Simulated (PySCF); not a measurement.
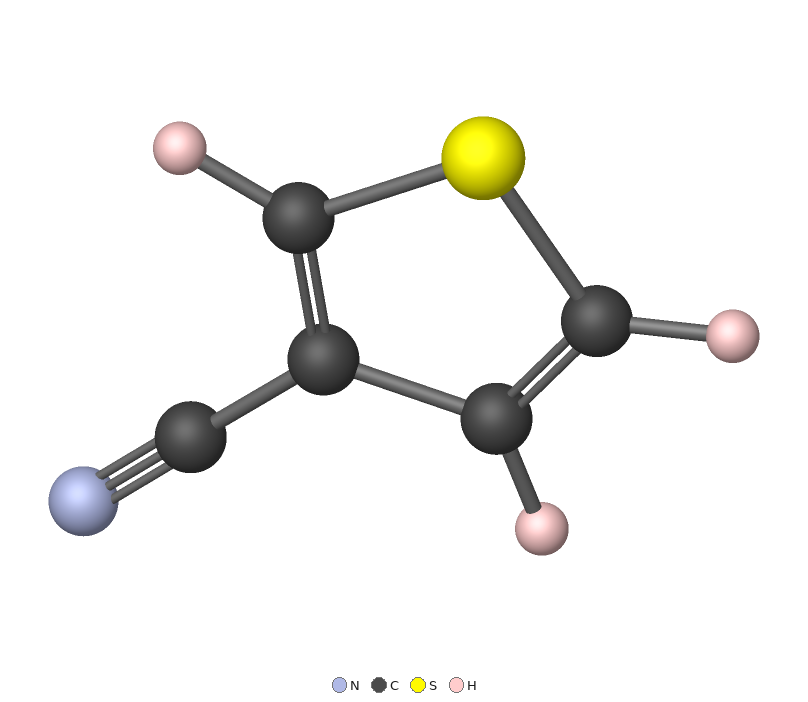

The picture shows a molecular structure as a ball-and-stick model. Multiple sticks mark multiple bonds (one Kekulé form).

The geometry was computed by an optimisation with PBE0-D3(BJ)/def2-SVP. No frequency run is at hand to confirm it as a minimum.

> Which formula does it have?

C5H3NS, 10 atoms: 5 carbon, 3 hydrogen, 1 nitrogen and 1 sulfur.

> Does it have rings?

Independent rings (smallest set): 1 of 5 members, 1 of them aromatic.

> Give the symmetry (Schoenflies symbol).

Cs.

More results for the same structure follow; atom numbers are the same in all pictures, views and colours differ.

Shape

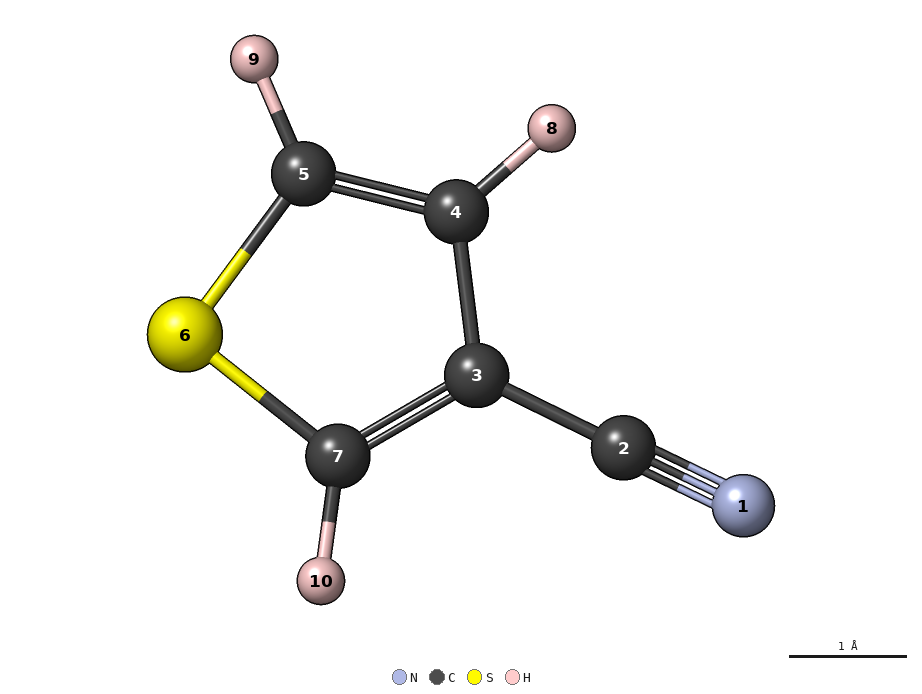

Numbered structure. No frequency run is at hand to confirm it as a minimum.

> How are the neighbours of atom 7 arranged?

C7 has 3 neighbours (C3 at 1.38, S6 at 1.71, H10 at 1.09 Å); the arrangement is trigonal planar.

> How are the neighbours of atom 5 arranged?

C5 has 3 neighbours (C4 at 1.37, S6 at 1.72, H9 at 1.09 Å); the arrangement is trigonal planar.

> How are the neighbours of atom 6 arranged?

S6 has 2 neighbours (C5 at 1.72, C7 at 1.71 Å); the arrangement is bent.

> Describe the coordination of atom 4.

C4 has 3 neighbours (C3 at 1.43, C5 at 1.37, H8 at 1.09 Å); the arrangement is trigonal planar.

> What is the dihedral angle C5–S6–C7–C3?

0° in size, that is syn (eclipsed).

Electronic properties

No frequency run is at hand to confirm it as a minimum. Method: B3LYP/def2-SVPD in chloroform (IEF-PCM) (PySCF 2.14.0). Excitations: vertical, linear response.

> Give the brightest of the 6 lowest singlets at this level.

6.38 eV.

> What is the mean static polarisability?

102.2 bohr³.

> Give the HOMO–LUMO gap at this level.

5.65 eV.

> What is the dipole moment?

5.40 D.

NMR shielding

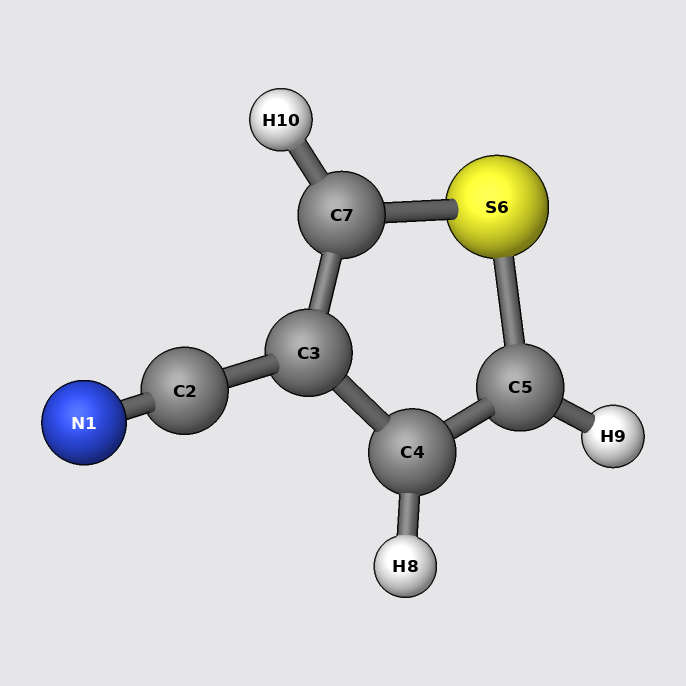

No frequency run is at hand to confirm it as a minimum. Method: GIAO ωB97X-D/pcSseg-1 NMR shielding, non-relativistic, IEF-PCM chloroform (PySCF 2.14.0). Principal shieldings σ11 ≤ σ22 ≤ σ33, span Ω = σ33 − σ11, skew κ = 3(σiso − σ22)/Ω.

Give the shielding tensors of the N atoms.

```csv
atom,σ11,σ22,σ33,σiso,Ω,κ
N1,−203.7,−147.8,244.6,−35.7,448.3,0.75
```

Shieldings and span in ppm.

Ring current

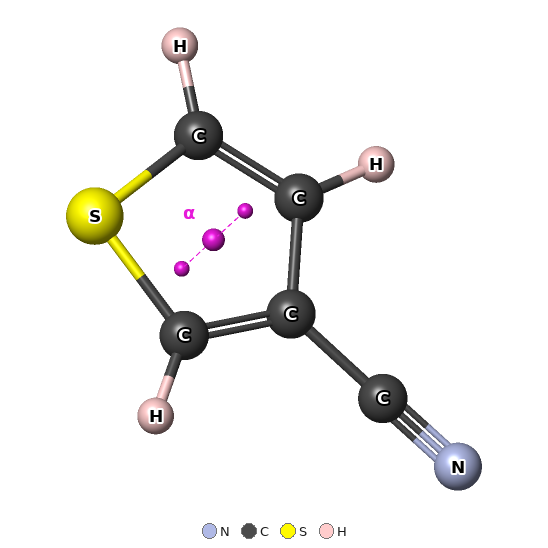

The small points mark where nucleus-independent chemical shifts (NICS) were computed: at the centre of each lettered ring and 1 Å above and below it. No frequency run is at hand to confirm it as a minimum. Properties computed with GIAO ωB97X-D/pcSseg-1 NMR shielding, non-relativistic, IEF-PCM chloroform (PySCF 2.14.0).

Give NICS(0), NICS(1) and the out-of-plane component NICS(1)zz for each ring (means of the two sides).

```tsv
ring	members	NICS(0)	NICS(1)	NICS(1)zz
α	C4S	−13.4	−11.8	−27.5
```

Values in ppm.

> What do the values say about the ring currents?

Ring α: diatropic, as in an aromatic ring. NICS is one index among several.

Wall times with 10 atoms in the input: wB97X-D/pcSseg-1 NMR shielding, 24 s; TDDFT B3LYP/def2-SVPD, 30 s; PBE0-D3(BJ)/def2-SVP geometry optimisation, 46 s. They ran on one thread (processor not recorded). Each time covers all that its run computed.
